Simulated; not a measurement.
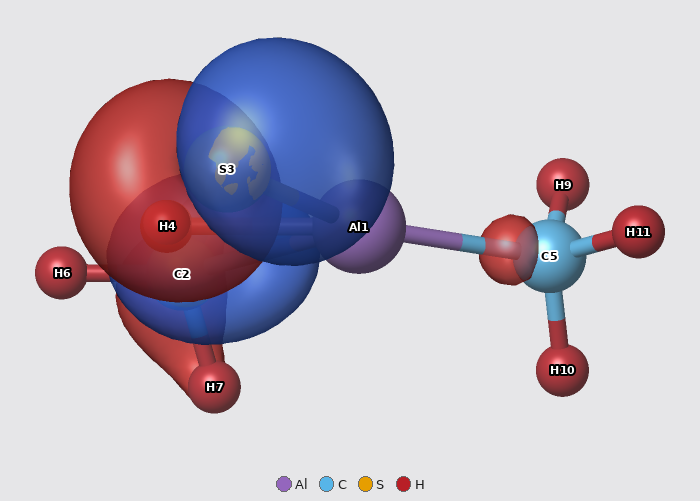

Figure. C2H7AlS. One frontier orbital at ±0.15 Å⁻³ᐟ² (red and blue are the two phases), seen from one side.

A transition-state structure; geometry: PBE0-D4/def2-TZVP.

These are results of RKS PBE0-D4/def2-TZVPP, not measurements.

Input file:

```
crystal:
  periodic: [false, false, false]
  atoms:
    - {symbol: Al, position_ang: [0.039321, -0.454300, -0.702403]}
    - {symbol: C, position_ang: [0.671009, 1.375950, 0.171843]}
    - {symbol: S, position_ang: [0.947293, -0.143349, -2.539905]}
    - {symbol: H, position_ang: [0.970996, 0.951105, -1.139127]}
    - {symbol: C, position_ang: [-1.024233, -1.512329, 0.522560]}
    - {symbol: H, position_ang: [1.259833, 2.248849, -0.124594]}
    - {symbol: H, position_ang: [1.171052, 0.954878, 1.050979]}
    - {symbol: H, position_ang: [-0.318298, 1.755427, 0.450261]}
    - {symbol: H, position_ang: [-1.924561, -0.972903, 0.829744]}
    - {symbol: H, position_ang: [-0.459923, -1.753915, 1.427356]}
    - {symbol: H, position_ang: [-1.332589, -2.449413, 0.053286]}
basis:
  gaussian: {orbitals: def2-TZVPP}
hamiltonian: {xc: pbe0, dispersion: d4}
output: {orbitals: {seedname: orbitals}}
```

Run with:

```sh
dft run in.yaml --threads 4 --pin off --events-out ev --progress --plain --max-ram 9574MiB
```

Question: Which orbital is it: HOMO or LUMO?

Answer: The HOMO, at −6.47 eV. It lies mainly on S3 (about 60 %) and C2 (about 15 %).

Cost: the PBE0-D4/def2-TZVPP run behind this (11 atoms in its input) took 13 s on 4 threads of Intel Xeon at 2.5 GHz. The host was shared, and the program was a development build.
